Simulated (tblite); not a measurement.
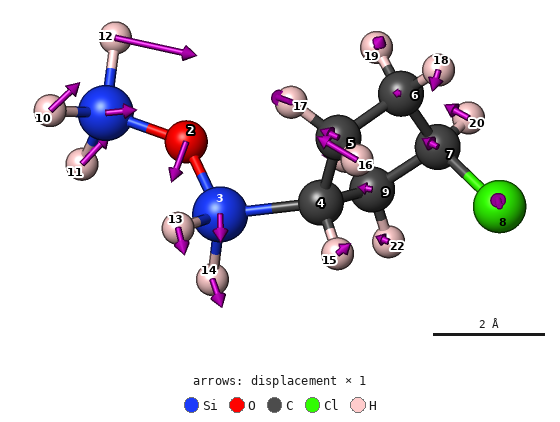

This is a relaxation of C5H13ClOSi2. The starting structure is drawn; purple arrows show the displacements, at their true length. The two geometries are superimposed by the best rigid fit.

A ball-and-stick model, seen at a tilt.

These are results of GFN2-xTB geometry optimisation, gas phase in tblite 0.8.0, not measurements. 

Describe the change and its energy.

Answer. The largest move after the best rigid fit is that of an H atom, 1.61 Å. Largest moves by element: H 1.61 Å, O 0.82 Å, Si 0.60 Å, Cl 0.56 Å, C 0.43 Å. Near-neighbour distances that change, for instance: O–Si 1.671 → 1.620 Å, C–C 1.561 → 1.533 Å, H–Si 1.488 → 1.462 Å, O–Si 1.638 → 1.620 Å. Bond angles that change, for instance: Si–O–Si 138.7° → 166.5°, H–Si–H 108.8° → 113.7°, C–C–H 114.1° → 109.8°. Among other motions, torsion angles change about C–C by about 40°, C–C by about 30°, C–C by about 25°. Over 95 geometry steps the energy falls by 0.225 eV.

The GFN2-xTB geometry optimisation behind this (22 atoms in its input) took 1.9 s on one thread of Arm Neoverse N1, with a peak memory of 0.18 GiB. The host was shared, so the time is rough.
